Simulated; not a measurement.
**BHCl₂: geometry relaxation**

- system: BHCl₂
- method: RKS PBE-D4/def2-SVP

It belongs to a series of runs on one base structure; here: end point B relaxed. Figures and captions count atoms from 1; the log counts them from 0 in places.

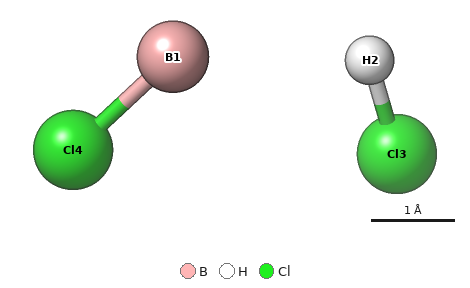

The starting structure (ball-and-stick view, seen at a tilt; atoms are numbered from 1 in the order of the input).

**Input file**
```yaml
crystal:
  periodic: [false, false, false]
  atoms:
    - { symbol: B, position_ang: [-0.948496, 0.0, 0.291771] }
    - { symbol: H, position_ang: [1.207039, 0.0, 1.307245] }
    - { symbol: Cl, position_ang: [2.117248, 0.0, 0.322756] }
    - { symbol: Cl, position_ang: [-1.419791, 0.0, -1.369772] }
basis:
  gaussian: { orbitals: def2-SVP }
hamiltonian:
  xc: pbe
  dispersion: d4
relax:
  f_tol: 0.03
  max_steps: 50
```

Run as:
```bash
dft run input.yaml --threads 1 --pin off --max-ram 2048MiB --backend cpu --events-out ev --progress --plain --runs-dir out
```

**What the program printed**
```
The last accepted step is kept in [file] (removed where the run ends without a failure and the disk answers)
Engine: dft, aarch64-unknown-linux-gnu
Functional definition: PBE
  parameter kappa = 0.804
  parameter beta = 0.06672455060314922
  exchange = pbe_x(kappa = kappa, mu = beta*pi^2/3)
  correlation = pbe_c(beta = beta)
602 factors; their error is unknown
mean field evaluation 1: about -25715.4781 eV, gradient 1.5e1 eV
mean field evaluation 2: about -25714.5230 eV, gradient 2.2e1 eV
mean field evaluation 4: about -25716.2109 eV, gradient 7.8e-1 eV
mean field evaluation 8: about -25716.1821 eV, gradient 9.3e-3 eV
mean field -25716.18208113 eV, -945.0522604272 hartree, gradient 1.9e-5 eV, S^2 0.000000; 0 other end points of the search recorded, 0 dependent functions left out
the calculation of the forces begins
reference -25716.18210693 eV, -945.0522613753 hartree; 20, 20 occupied and 35, 35 virtual orbitals, 602 factors
relax step   1: F+E_penalty+E_count = -25716.25811830 eV  Δ(F+E_penalty+E_count) = +0.000e0 eV  max|allowed force component| = 7.362e-1 eV/Å  Δτ_max = 0.0000 Å  (25 SCF iters, accepted)
these checks for a lower state are left out or cut short: starts, cluster_reference, orbital_swaps, neighbouring_geometries, increment
602 factors; their error is unknown
mean field evaluation 16: about -25716.0385 eV, gradient 7.3e0 eV
mean field -25716.22922792 eV, -945.0539930397 hartree, gradient 6.4e-5 eV, S^2 0.000000; 0 other end points of the search recorded, 0 dependent functions left out
[... from here on the field's lines of each further geometry are left out, up to the last ...]
relax step   2: F+E_penalty+E_count = -25716.30392963 eV  Δ(F+E_penalty+E_count) = -4.581e-2 eV  max|allowed force component| = 7.181e-1 eV/Å  Δτ_max = 0.1956 Å  (31 SCF iters, accepted)
relax step   3: F+E_penalty+E_count = -25716.37847253 eV  Δ(F+E_penalty+E_count) = -7.454e-2 eV  max|allowed force component| = 4.995e-1 eV/Å  Δτ_max = 0.1911 Å  (33 SCF iters, accepted)
relax step   4: F+E_penalty+E_count = -25716.41920978 eV  Δ(F+E_penalty+E_count) = -4.074e-2 eV  max|allowed force component| = 8.300e-1 eV/Å  Δτ_max = 0.1961 Å  (28 SCF iters, accepted)
relax step   5: F+E_penalty+E_count = -25716.43070147 eV  Δ(F+E_penalty+E_count) = -1.149e-2 eV  max|allowed force component| = 6.377e-1 eV/Å  Δτ_max = 0.0341 Å  (28 SCF iters, accepted)
relax step   6: F+E_penalty+E_count = -25716.44209102 eV  Δ(F+E_penalty+E_count) = -1.139e-2 eV  max|allowed force component| = 3.180e-1 eV/Å  Δτ_max = 0.0195 Å  (28 SCF iters, accepted)
relax step   7: F+E_penalty+E_count = -25716.44696977 eV  Δ(F+E_penalty+E_count) = -4.879e-3 eV  max|allowed force component| = 8.488e-2 eV/Å  Δτ_max = 0.0222 Å  (28 SCF iters, accepted)
relax step   8: F+E_penalty+E_count = -25716.44841439 eV  Δ(F+E_penalty+E_count) = -1.445e-3 eV  max|allowed force component| = 1.022e-1 eV/Å  Δτ_max = 0.0128 Å  (29 SCF iters, accepted)
relax step   9: F+E_penalty+E_count = -25716.53329392 eV  Δ(F+E_penalty+E_count) = -8.488e-2 eV  max|allowed force component| = 5.727e-1 eV/Å  Δτ_max = 0.1992 Å  (34 SCF iters, accepted)
relax step  10: F+E_penalty+E_count = -25716.80382997 eV  Δ(F+E_penalty+E_count) = -2.705e-1 eV  max|allowed force component| = 2.397e0 eV/Å  Δτ_max = 0.1978 Å  (33 SCF iters, accepted)
relax step  11: F+E_penalty+E_count = -25717.03370909 eV  Δ(F+E_penalty+E_count) = -2.299e-1 eV  max|allowed force component| = 4.625e0 eV/Å  Δτ_max = 0.1912 Å  (33 SCF iters, accepted)
relax step  12: F+E_penalty+E_count = -25718.10643764 eV  Δ(F+E_penalty+E_count) = -1.073e0 eV  max|allowed force component| = 6.575e0 eV/Å  Δτ_max = 0.1916 Å  (32 SCF iters, accepted)
relax step  13: F+E_penalty+E_count = -25719.24759625 eV  Δ(F+E_penalty+E_count) = -1.141e0 eV  max|allowed force component| = 4.242e0 eV/Å  Δτ_max = 0.1927 Å  (32 SCF iters, accepted)
relax step  14: F+E_penalty+E_count = -25719.99614576 eV  Δ(F+E_penalty+E_count) = -7.485e-1 eV  max|allowed force component| = 1.944e0 eV/Å  Δτ_max = 0.2000 Å  (30 SCF iters, accepted)
relax step  15: F+E_penalty+E_count = -25720.10944655 eV  Δ(F+E_penalty+E_count) = -1.133e-1 eV  max|allowed force component| = 1.650e-1 eV/Å  Δτ_max = 0.0982 Å  (24 SCF iters, accepted)
relax step  16: F+E_penalty+E_count = -25720.11065273 eV  Δ(F+E_penalty+E_count) = -1.206e-3 eV  max|allowed force component| = 3.403e-2 eV/Å  Δτ_max = 0.0078 Å  (24 SCF iters, accepted)
the calculation of the forces begins
reference -25720.03174775 eV, -945.1937330661 hartree; 20, 20 occupied and 35, 35 virtual orbitals, 602 factors
relax step  17: F+E_penalty+E_count = -25720.11072171 eV  Δ(F+E_penalty+E_count) = -6.898e-5 eV  max|allowed force component| = 3.294e-4 eV/Å  Δτ_max = 0.0020 Å  (19 SCF iters, accepted)
```

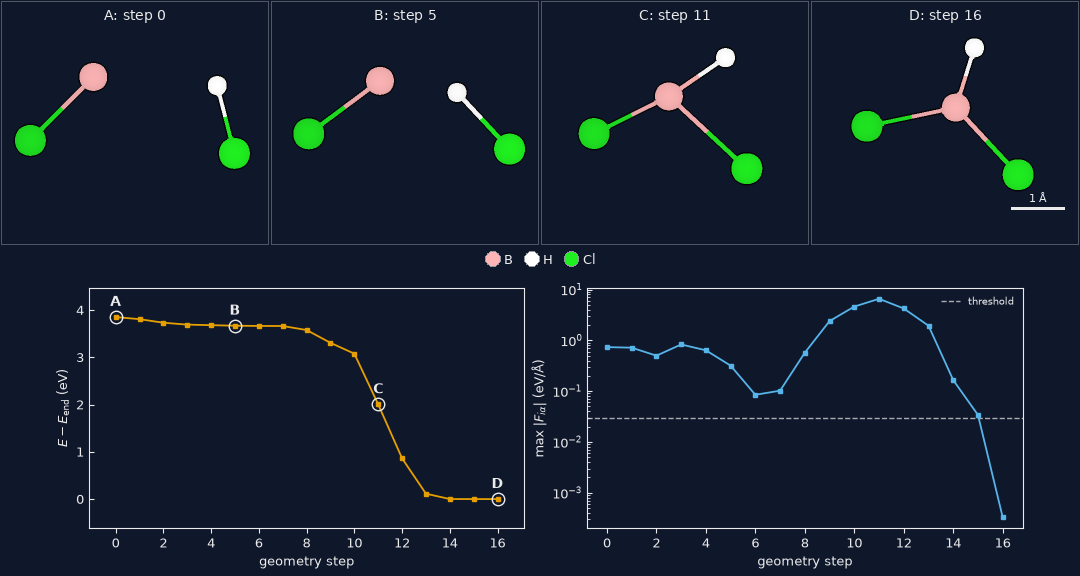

Frames of the relaxation (ball-and-stick view, seen on its broad side) above the curves, on which the letters mark them (the first geometry is step 0 here and step 1 in the log).

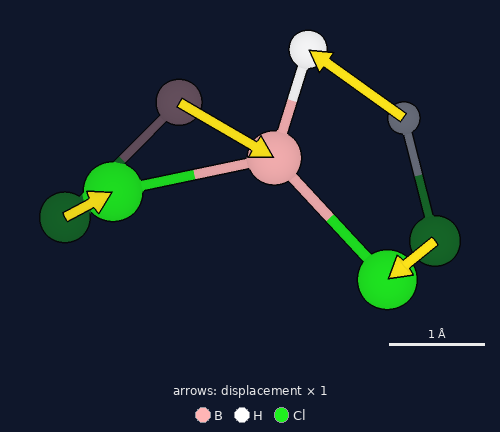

Start (faint) and end (solid) with the displacements as yellow arrows, at true length (ball-and-stick view, seen on its broad side). The two geometries are laid on each other by the best rigid fit. After 16 geometry steps the energy has fallen by 3.853 eV. Largest force component: 0.74 eV/Å at the start, 0.00033 eV/Å at the end. The largest move after the best rigid fit is that of H2, 1.24 Å. Largest moves by element: H 1.24 Å, B 1.16 Å, Cl 0.65 Å. Among the contacts that change: B1–Cl3 3.066 → 1.749 Å, H2–Cl3 1.341 → 2.572 Å, B1–H2 2.383 → 1.209 Å, B1–Cl4 1.727 → 1.749 Å. New bonds form: B1–Cl3 (3.07 → 1.75 Å), B1–H2 (2.38 → 1.21 Å). Bonds break: H2–Cl3 (1.34 → 2.57 Å). (Atoms are counted from 1 in the order of the input.)

```
602 factors; their error is unknown
mean field -25720.03172375 eV, -945.1937321841 hartree, gradient 6.4e-5 eV, S^2 0.000000; 1 other end points of the search recorded, 0 dependent functions left out
the calculation of the forces begins
reference -25720.03174775 eV, -945.1937330661 hartree; 20, 20 occupied and 35, 35 virtual orbitals, 602 factors
Total energy: -25720.11074571 eV, -945.1966361877 hartree
Atom 0 at     0.206591     0.000005     0.265181 Å, force    -0.000010    -0.000048     0.000329 eV/Å
Atom 1 at    -0.091871     0.000018     1.436439 Å, force     0.000094     0.000015    -0.000250 eV/Å
Atom 2 at     1.892234     0.000072    -0.199824 Å, force    -0.000184     0.000016    -0.000034 eV/Å
Atom 3 at    -1.050954    -0.000095    -0.949796 Å, force     0.000100     0.000016    -0.000045 eV/Å
Dipole moment:    -0.010974     0.000002     0.043029 e Å
```

**Trajectory as extended XYZ (Å, eV, eV/Å), 17 frames, from step=1 to step=17**
```
4
Properties=species:S:1:pos:R:3:forces:R:3 step=1 energy=-25716.25812
B    -0.9485    0.0000    0.2918    0.0187   0.0000   0.0804
H     1.2070    0.0000    1.3072    0.4016   0.0000  -0.7362
Cl    2.1172    0.0000    0.3228   -0.4215   0.0000   0.6471
Cl   -1.4198    0.0000   -1.3698    0.0012   0.0000   0.0088
4
Properties=species:S:1:pos:R:3:forces:R:3 step=2 energy=-25716.30393
B    -0.9428    0.0000    0.3354    0.1609   0.0000  -0.1140
H     1.0887    0.0000    1.1515    0.5480   0.0000  -0.6505
Cl    2.2176    0.0000    0.3938   -0.7181   0.0000   0.5701
Cl   -1.4076    0.0000   -1.3286    0.0093   0.0000   0.1944
4
Properties=species:S:1:pos:R:3:forces:R:3 step=3 energy=-25716.37847
B    -0.7519    0.0000    0.3444   -0.1081   0.0000  -0.3507
H     0.9399    0.0000    1.0396    0.0333   0.0000  -0.3403
Cl    2.1743    0.0000    0.4341   -0.1440   0.0000   0.1915
Cl   -1.4062    0.0000   -1.2661    0.2188   0.0000   0.4995
4
Properties=species:S:1:pos:R:3:forces:R:3 step=4 energy=-25716.41921
B    -0.6454    0.0000    0.4000   -0.4139   0.0000  -0.8300
H     0.7937    0.0000    0.9089   -0.2320   0.0000   0.1980
Cl    2.1380    0.0000    0.4459    0.3402   0.0000  -0.1281
Cl   -1.3303    0.0000   -1.2028    0.3056   0.0000   0.7602
4
Properties=species:S:1:pos:R:3:forces:R:3 step=5 energy=-25716.43070
B    -0.6514    0.0000    0.3886   -0.1217   0.0000  -0.6377
H     0.7799    0.0000    0.9105    0.0615   0.0000  -0.0164
Cl    2.1715    0.0000    0.4524   -0.1919   0.0000   0.0273
Cl   -1.3440    0.0000   -1.1995    0.2520   0.0000   0.6267
4
Properties=species:S:1:pos:R:3:forces:R:3 step=6 energy=-25716.44209
B    -0.6341    0.0000    0.3796   -0.0511   0.0000  -0.3180
H     0.7632    0.0000    0.9093    0.0111   0.0000   0.0401
Cl    2.1629    0.0000    0.4487   -0.0831   0.0000  -0.0153
Cl   -1.3360    0.0000   -1.1855    0.1231   0.0000   0.2932
4
Properties=species:S:1:pos:R:3:forces:R:3 step=7 energy=-25716.44697
B    -0.6144    0.0000    0.3692    0.0475   0.0000   0.0605
H     0.7452    0.0000    0.9186   -0.0448   0.0000   0.0759
Cl    2.1494    0.0000    0.4368    0.0257   0.0000  -0.0516
Cl   -1.3242    0.0000   -1.1727   -0.0284   0.0000  -0.0849
4
Properties=species:S:1:pos:R:3:forces:R:3 step=8 energy=-25716.44841
B    -0.6066    0.0000    0.3695    0.0470   0.0000   0.0770
H     0.7360    0.0000    0.9274   -0.0487   0.0000   0.0812
Cl    2.1422    0.0000    0.4263    0.0359   0.0000  -0.0560
Cl   -1.3156    0.0000   -1.1712   -0.0342   0.0000  -0.1022
4
Properties=species:S:1:pos:R:3:forces:R:3 step=9 energy=-25716.53329
B    -0.5006    0.0000    0.3800    0.5727   0.0000  -0.0497
H     0.6059    0.0000    1.0750   -0.4407   0.0000   0.3494
Cl    2.0357    0.0000    0.2580    0.0026   0.0000  -0.2146
Cl   -1.1850    0.0000   -1.1610   -0.1345   0.0000  -0.0852
4
Properties=species:S:1:pos:R:3:forces:R:3 step=10 energy=-25716.80383
B    -0.3886    0.0000    0.3888    0.9247   0.0000  -1.9382
H     0.4421    0.0000    1.1859    0.1858   0.0000   2.3970
Cl    1.9748    0.0000    0.1158   -0.5157   0.0000  -0.3635
Cl   -1.0723    0.0000   -1.1385   -0.5948   0.0000  -0.0954
4
Properties=species:S:1:pos:R:3:forces:R:3 step=11 energy=-25717.03371
B    -0.3499    0.0000    0.3066    4.6251   0.0000   2.5081
H     0.4791    0.0000    1.3735   -2.6085   0.0000  -0.9177
Cl    1.8987    0.0000    0.0426   -0.8278   0.0000  -0.4026
Cl   -1.0719    0.0000   -1.1707   -1.1887   0.0000  -1.1877
4
Properties=species:S:1:pos:R:3:forces:R:3 step=12 energy=-25718.10644
B    -0.1830    0.0000    0.2684    6.5753   0.0000   3.8700
H     0.3283    0.0000    1.4917   -2.7958   0.0000  -1.1413
Cl    1.8150    0.0000   -0.0897   -1.1491   0.0000  -0.3612
Cl   -1.0042    0.0000   -1.1183   -2.6304   0.0000  -2.3675
4
Properties=species:S:1:pos:R:3:forces:R:3 step=13 energy=-25719.24760
B    -0.0002    0.0000    0.2541    4.2422   0.0000   3.3137
H     0.1644    0.0000    1.5930   -1.7514   0.0000  -2.0791
Cl    1.7596    0.0000   -0.2085   -0.0491   0.0000   0.0364
Cl   -0.9678    0.0000   -1.0867   -2.4417   0.0000  -1.2710
4
Properties=species:S:1:pos:R:3:forces:R:3 step=14 energy=-25719.99615
B     0.1508    0.0000    0.2235    1.2054   0.0000   1.9436
H    -0.0050    0.0000    1.4866   -0.4259   0.0000  -1.3079
Cl    1.8742    0.0000   -0.1773   -0.2289   0.0000  -0.2584
Cl   -1.0640    0.0000   -0.9807   -0.5507   0.0000  -0.3773
4
Properties=species:S:1:pos:R:3:forces:R:3 step=15 energy=-25720.10945
B     0.2061    0.0028    0.2673    0.0076  -0.0294   0.0296
H    -0.0941   -0.0011    1.4455    0.0456   0.0124  -0.1650
Cl    1.8942   -0.0007   -0.2064   -0.1031   0.0085   0.0550
Cl   -1.0501   -0.0009   -0.9544    0.0499   0.0085   0.0803
4
Properties=species:S:1:pos:R:3:forces:R:3 step=16 energy=-25720.11065
B     0.2066   -0.0020    0.2654   -0.0019   0.0208   0.0118
H    -0.0922    0.0007    1.4381    0.0091  -0.0087  -0.0340
Cl    1.8925    0.0007   -0.2010   -0.0164  -0.0061   0.0085
Cl   -1.0509    0.0006   -0.9506    0.0091  -0.0060   0.0137
4
Properties=species:S:1:pos:R:3:forces:R:3 step=17 energy=-25720.11072
B     0.2066    0.0000    0.2652    0.0000   0.0000   0.0003
H    -0.0919    0.0000    1.4364    0.0001   0.0000  -0.0003
Cl    1.8922    0.0001   -0.1998   -0.0002   0.0000   0.0000
Cl   -1.0510   -0.0001   -0.9498    0.0001   0.0000   0.0000
```

**Key numbers**

| quantity | value |
| --- | --- |
| outcome | converged |
| total energy | −25720.1107 eV |
| mean-field energy | −25720.0317 eV |
| largest force (length of the vector) at the end | under 0.001 eV/Å |
| hardware | 1 thread of Arm Neoverse V2, 24 GiB of memory available, shared host |
| wall time | 15 s |
| peak memory | 0.1 GiB |
